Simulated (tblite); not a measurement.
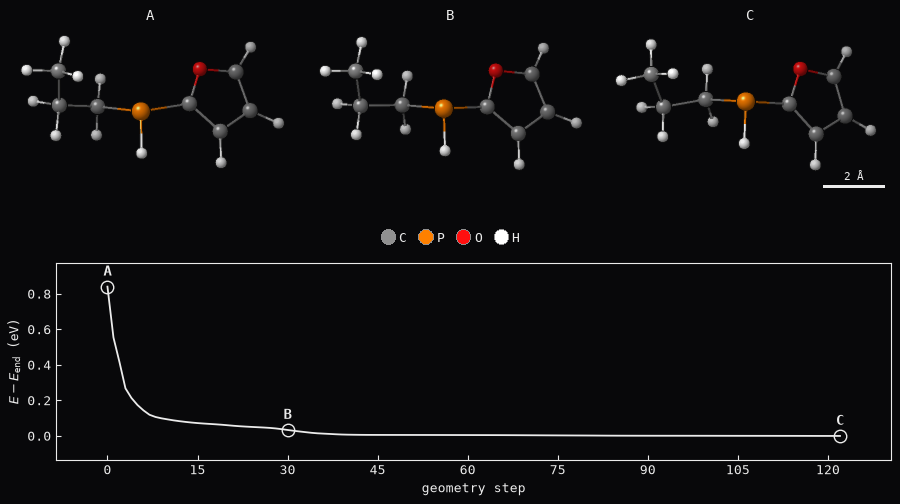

Frames of a relaxation of C$_{7}$H$_{11}$OP, marked on the history of the run. The picture is a ball-and-stick view, seen at a tilt.

These are results of tblite 0.8.0, GFN2-xTB geometry optimisation, gas phase, not measurements. 

Describe the path.

Answer. Over 122 geometry steps the energy falls by 0.841 eV. An H atom moves most after the best rigid fit: 0.70 Å. Largest moves by element: H 0.70 Å, P 0.51 Å, C 0.42 Å, O 0.12 Å. Some distances before and after: H–P 1.465 → 1.401 Å, C–H 1.126 → 1.087 Å, C–P 1.846 → 1.808 Å, C–O 1.324 → 1.351 Å. Bond angles that change, for instance: C–P–C 110.4° → 97.5°, C–P–H 105.8° → 93.5°, C–P–H 108.0° → 95.6°. From step 0 to 30: H atoms move most (0.36 Å), energy −0.807 eV. From step 30 to 122: an H atom moves most (0.39 Å), energy −0.034 eV.

| step | E − E(0), eV |
| --- | --- |
| 0 | 0.0000 |
| 1 | -0.2860 |
| 2 | -0.4245 |
| 3 | -0.5727 |
| 4 | -0.6271 |
| 5 | -0.6665 |
| 6 | -0.6969 |
| 7 | -0.7214 |
| 8 | -0.7339 |
| 9 | -0.7415 |
| 10 | -0.7473 |
| 16 | -0.7708 |
| 22 | -0.7860 |
| 28 | -0.7983 |
| 34 | -0.8231 |
| 39 | -0.8327 |
| 45 | -0.8350 |
| 51 | -0.8352 |
| 57 | -0.8355 |
| 63 | -0.8359 |
| 69 | -0.8366 |
| 75 | -0.8376 |
| 81 | -0.8386 |
| 87 | -0.8394 |
| 93 | -0.8396 |
| 98 | -0.8397 |
| 104 | -0.8400 |
| 110 | -0.8402 |
| 116 | -0.8404 |
| 122 | -0.8407 |

Cost: the GFN2-xTB geometry optimisation behind this (20 atoms in its input) took 1.4 s (wall time) on one thread of Arm Neoverse N1, with a peak memory of 0.18 GiB. The host was shared with other jobs.
